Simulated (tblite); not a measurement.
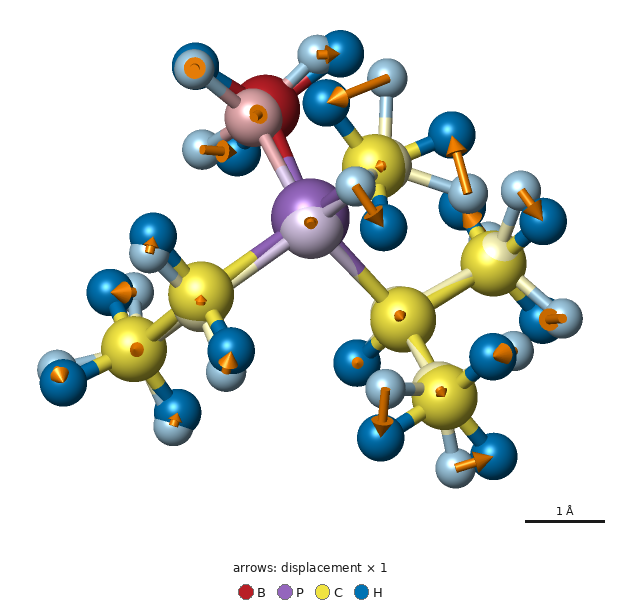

This is a relaxation of C$_{6}$H$_{18}$BP. The starting structure is drawn faded, the final one solid; orange arrows show the displacements, at their true length. The two geometries are superimposed by the best rigid fit.

The picture is a ball-and-stick view, seen face on.

Method: GFN2-xTB geometry optimisation, gas phase in tblite. 

> Which element moves most?

Hydrogen: up to 1.02 Å, against 0.33 Å for boron.

> What happened in the run?

After 121 geometry steps the energy has fallen by 105.9 kJ/mol. The atom that moves furthest after the best rigid fit is an H atom (1.02 Å). By element the largest moves are H 1.02 Å, B 0.33 Å, C 0.18 Å, P 0.16 Å. Some distances before and after: C–P 1.804 → 1.865 Å, C–P 1.781 → 1.836 Å, C–H 1.137 → 1.089 Å, B–P 1.883 → 1.923 Å. Among the angles between lasting bonds that change: C–P–C 113.2° → 100.5°, P–C–C 104.9° → 115.0°, P–C–H 113.6° → 104.5°. Among other motions, groups turn about C–P by about 50°, C–C by about 35°, C–C by about 35°.

Run time: the GFN2-xTB geometry optimisation behind this (26 atoms in its input) took 1.2 s (wall time) on one thread of Arm Neoverse V1, with a peak memory of 0.18 GiB. The host was shared, so the time is rough.
